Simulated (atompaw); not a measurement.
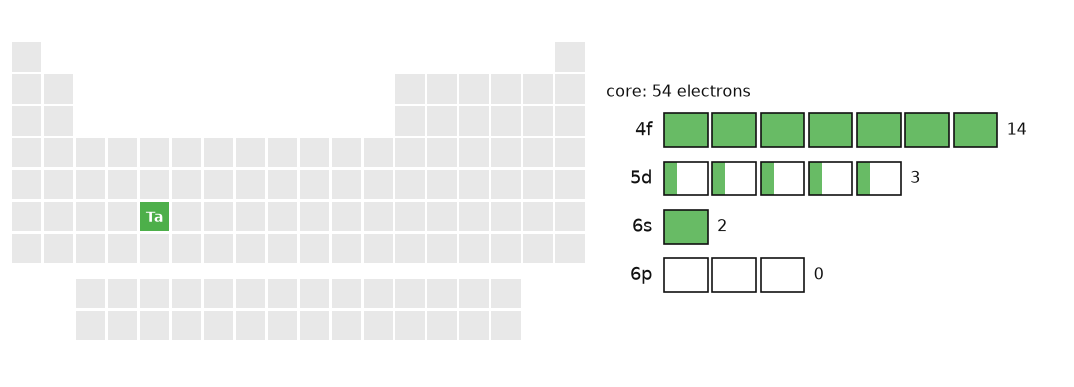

Figure 1. Left, the place of tantalum in the periodic table; right, the valence shells of the reference configuration: a box for each of the 2l + 1 orbitals, shaded by the share of the shell that is filled, with the electron count at the right.

**Pseudopotential generation, with input and output: Ta**

- system: tantalum (Ta, Z = 73), core [Xe], reference valence 4f14 5d3 6s2 6p0, valence charge 19.
- method: PAW (atompaw) potential, PBE, scalar-relativistic, made with atompaw 4.2.0.5

The input:
```
Ta 73
GGA-PBE scalarrelativistic loggrid 2001 logderivrange -4 5 226
6 6 5 4 0 0
6 1 0
5 2 3
0 0 0
c
c
c
c
c
v
c
c
c
c
v
c
c
v
v
3
3.00 2.55 2.85 2.85
y
4
n
y
0.7
n
y
0.45
n
y
0.65
n
custom polynom2 7 10 vanderbiltortho besselshape
4 0.5 troulliermartins
3.00
2.60
3.00
3.00
3.00
3.00
0.95
0.95
```

The lines that ask for output files, and the closing END, are left off the end of the input.

Command:
```bash
atompaw < Ta.input > Ta.log
```

Log:
```
 Completed calculations for Ta (AE)

 Exchange-correlation type: GGA, Perdew-Burke-Ernzerhof

 Radial integration grid is logarithmic
 r0 =   9.3554737E-05 h =   6.8294958E-03   n =      2001 rmax =   8.0000000E+01

 Scalar relativistic calculation

 AEatom converged in  43 iterations
   nz     =  73.00
   delta  =       8.884268174198E-16

 All Electron Orbital energies:
  n  l      occupancy      energy
  1  0      2.0000000E+00 -4.9517611E+03
  2  0      2.0000000E+00 -8.5075511E+02
  3  0      2.0000000E+00 -1.9489399E+02
  4  0      2.0000000E+00 -3.9735982E+01
  5  0      2.0000000E+00 -5.3656030E+00
  6  0      2.0000000E+00 -4.0001938E-01
  2  1      6.0000000E+00 -7.4547659E+02
  3  1      6.0000000E+00 -1.6358634E+02
  4  1      6.0000000E+00 -2.9468056E+01
  5  1      6.0000000E+00 -2.8957808E+00
  6  1      0.0000000E+00 -1.0224205E-01
  3  2      1.0000000E+01 -1.2708084E+02
  4  2      1.0000000E+01 -1.6330929E+01
  5  2      3.0000000E+00 -2.6392425E-01
  4  3      1.4000000E+01 -1.8157344E+00

 Total energy
   Total                    :   -31209.11876369288075

 ---
 Completed calculations for Ta (SC)

 Exchange-correlation type: GGA, Perdew-Burke-Ernzerhof

 Radial integration grid is logarithmic
 r0 =   9.3554737E-05 h =   6.8294958E-03   n =      2001 rmax =   8.0000000E+01

 Scalar relativistic calculation

 SCatom converged in   3 iterations
   nz     =  73.00
   delta  =       2.180465787662E-17

 Valence Electron Orbital energies:
  n  l      occupancy      energy
   6  0      2.0000000E+00 -4.0001938E-01
   6  1      0.0000000E+00 -1.0224205E-01
   5  2      3.0000000E+00 -2.6392425E-01
   4  3      1.4000000E+01 -1.8157344E+00

 Total energy
   Total                    :   -31209.11876374655549
   Valence                  :     -940.42867033851837

 PAW parameters:
       lmax =            3
         rc =    3.0157205243774672
        irc =         1521
   rc_shape =    2.5597903387434213
    rc_vloc =    2.8553689744620292
    rc_core =    2.8553689744620292
   Vloc: Norm-conserving Troullier-Martins with l= 4;e=   5.0000E-01
   Projector type: improved polynomial pseudization + Vanderbilt ortho.
   Bessel compensation charge shape zeroed at   2.5598E+00

 Number of basis functions     8
 No.   n  nodes  l      Energy         Cp coeff         Occ
  1    6    5    0   -0.4000194E+00  0.5027245E+01  0.2000000E+01
  2  999    6    0    0.4000000E+01  0.7657070E+00  0.0000000E+00
  3    6    4    1   -0.1022421E+00  0.3932169E+03  0.0000000E+00
  4  999    5    1    0.7000000E+00  0.2938135E+02  0.0000000E+00
  5    5    2    2   -0.2639243E+00 -0.1754445E+01  0.3000000E+01
  6  999    3    2    0.4500000E+00 -0.1725724E+01  0.0000000E+00
  7    4    0    3   -0.1815734E+01 -0.1230723E+01  0.1400000E+02
  8  999    1    3    0.6500000E+00 -0.7290783E+02  0.0000000E+00

 Eigenvalues of overlap operator (in the basis of projectors):
    1        6.85071843E-01
    2        7.28273839E-01
    3        3.59870661E+00
    4        4.26753598E+00
    5        1.20336066E+01
    6        8.21656610E+02
    7        1.62412838E+03
    8        2.09160477E+03

 Orbital leakage outside PAW augmentation regions
   orb  is_core?  %out_of_sphere
   1 0    T           0.00
   2 0    T           0.00
   3 0    T           0.00
   4 0    T           0.00
   5 0    T           0.03
   6 0    F          54.42
   2 1    T           0.00
   3 1    T           0.00
   4 1    T           0.00
   5 1    T           0.34
   6 1    F          85.86
   3 2    T           0.00
   4 2    T           0.00
   5 2    F          19.89
   4 3    F           0.02

 Summary of PAW energies
   Total valence energy     :   -940.42868990327747
   Smooth energy            :   1585.25555973141331
   One center               :  -2525.68424963469079
   Smooth kinetic           :   1618.29845959813042
   Vloc energy              :    -23.18093776006735
   Smooth exch-corr         :    -17.53717560079566
   One-center xc            :   -612.63232477676593
```

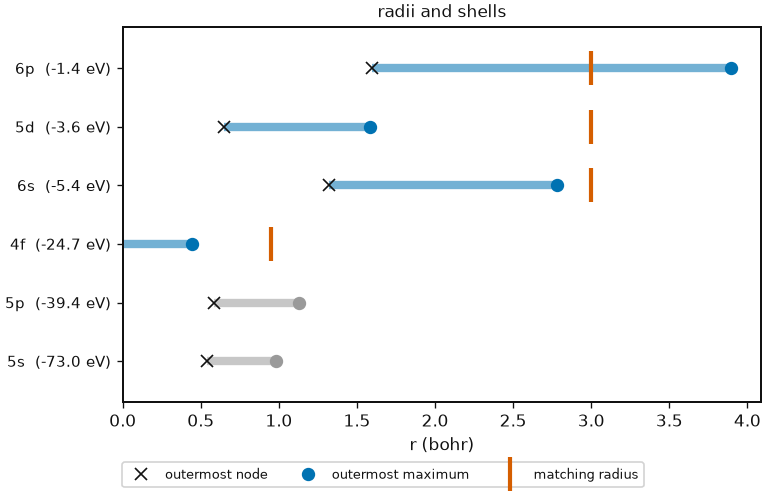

Figure 2. Outer shells of the all-electron reference atom: each bar runs from the outermost node (or the nucleus) to the outermost maximum of u(r); the tick is the radius chosen for the pseudo-wave. Shells without a tick have no pseudo-wave of their own. Levels, nodes and maxima are from ld1.x, scalar-relativistic.

- Radii against the shells: 4f: 0.95 bohr, outside the maximum; 6s: 3.00 bohr, outside the maximum; 5d: 3.00 bohr, outside the maximum; 6p: 3.00 bohr, between node and maximum. In the spherical-Bessel test 4f stands at 0.107 Ry at the top cutoff of 400 Ry against −1.816 Ry all-electron. The 4f pseudo-wave changes sign at least 4 times inside its radius, so the potential is too hard for plane waves up to 400 Ry. No cutoff can be given, and the search for ghost states has no verdict.

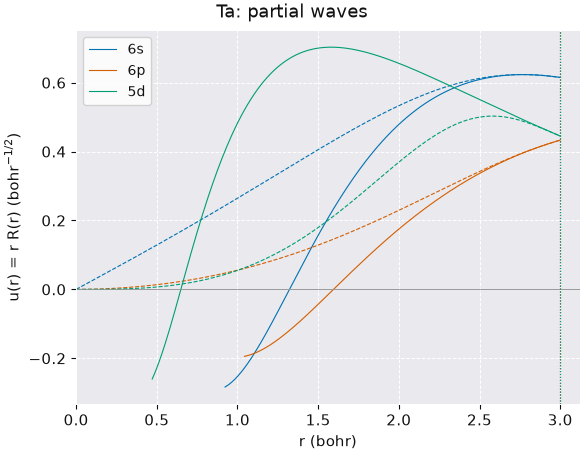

Figure 3. All-electron valence functions (solid) with their pseudo partners (dashed). Dotted lines mark the matching radii. The innermost oscillations of some all-electron curves aren't drawn. Not drawn: 4f (its pseudo-wave changes sign at least 4 times, faster than the stored points follow). Pseudo-waves: 6s has no node; 6p has no node; 5d has no node.

Key numbers:

- outcome: generated, with a spurious state above the valence levels; the Bessel test doesn't meet the 4f level
- lowest eigenvalue of the overlap operator S in a Bessel basis (separate test): 0.72 (s channel)
- overlap eigenvalues printed by atompaw (projector basis): 0.685, 0.728, 3.6, 4.27, 12, 822, 1.62e+03, 2.09e+03
- share of each valence orbital outside the PAW sphere: 6s 54 %, 6p 86 %, 5d 20 %, 4f 0 %
- clearest signs, in the scattering phases, of states that the all-electron atom lacks: p near 1.8 Ry
- range over which the phases arctan(r u′/u) at the test radius agree within 0.05 rad (a looser test near the poles than one of phase shifts): s: up to about 3.0 Ry; p: between about -2.6 and 1.7 Ry; d: up to about 1.7 Ry; f: up to about 4.1 Ry
- valence energy, all-electron and PAW: −940.4287 and −940.4287 Ry
- hardware: 1 CPU thread, shared host
- wall time: 11 s

Notes:

The Bessel test looks below the valence levels only. The scattering phases show a p state near 1.8 Ry, 1.9 Ry above the channel's reference energy, that the all-electron atom lacks, which is too close to the valence region for the potential to be used. In the spherical-Bessel test 4f stands at 0.107 Ry at the top cutoff of 400 Ry against −1.816 Ry all-electron. The 4f pseudo-wave changes sign at least 4 times inside its radius, so the potential is too hard for plane waves up to 400 Ry. No cutoff can be given, and the search for ghost states has no verdict.
